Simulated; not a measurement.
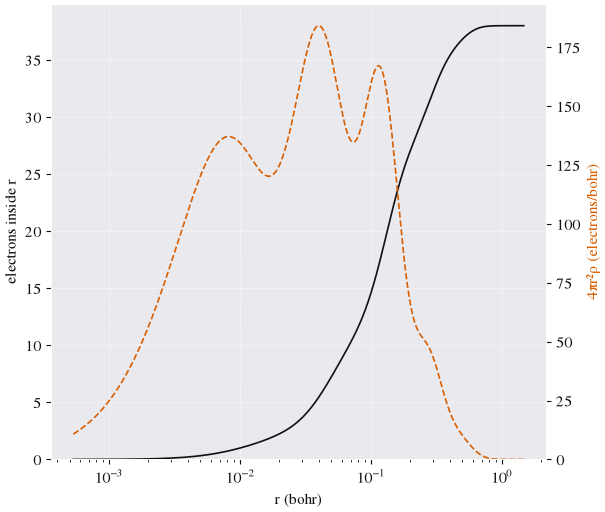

Pu⁵⁶⁺ (Z = 94, 38 electrons) in the configuration [Kr] 5s2. Theory: scalar-relativistic Kohn-Sham, BLYP, spin-polarised, spherical densities, finite nucleus (computed with the in-house radial solver).

The plot shows the number of electrons inside radius r (solid) and the radial density 4πr²ρ (dashed).

Question: Describe it and give its main numbers.

Answer: The count levels off at 38 electrons. Half of them lie within 0.127 bohr, 90 % within 0.353 bohr and 99 % within 0.615 bohr. The radial density has minima at 0.0167 and 0.0732 bohr, where the count stands at 1.8 and 10.7; these part the shells that the density resolves.

Time and hardware: the run behind this took 0.21 s (wall time) on one thread (processor not recorded).
